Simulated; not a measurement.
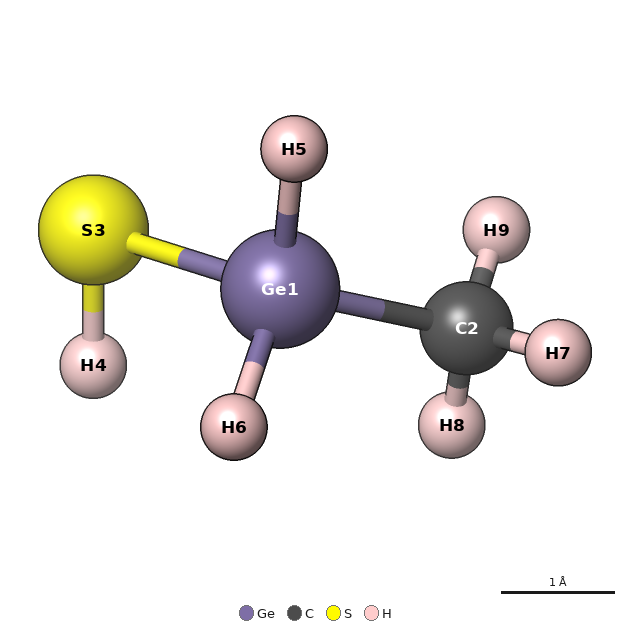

Orthographic view with a scale bar. The geometry was computed by an optimisation with PBE0-D4/def2-TZVP.

Write Cartesian coordinates in Å in the frame of the picture: x to the right, y up, z towards the viewer, origin at the mean of the atomic positions.

```xyz
9
CH6GeS
Ge  -0.44   0.19   0.68
C    1.21  -0.16  -0.29
S   -2.09   0.71  -0.72
H   -2.09  -0.48  -1.33
H   -0.32   1.43   1.59
H   -0.85  -1.03   1.52
H    2.02  -0.37   0.40
H    1.08  -1.01  -0.96
H    1.48   0.72  -0.89
```

Cost: the PBE0-D4/def2-TZVP run behind this (9 atoms in its input) took 72 s (wall time) on 4 threads of Arm Neoverse N1. The host was shared with other jobs. The program was a development build.
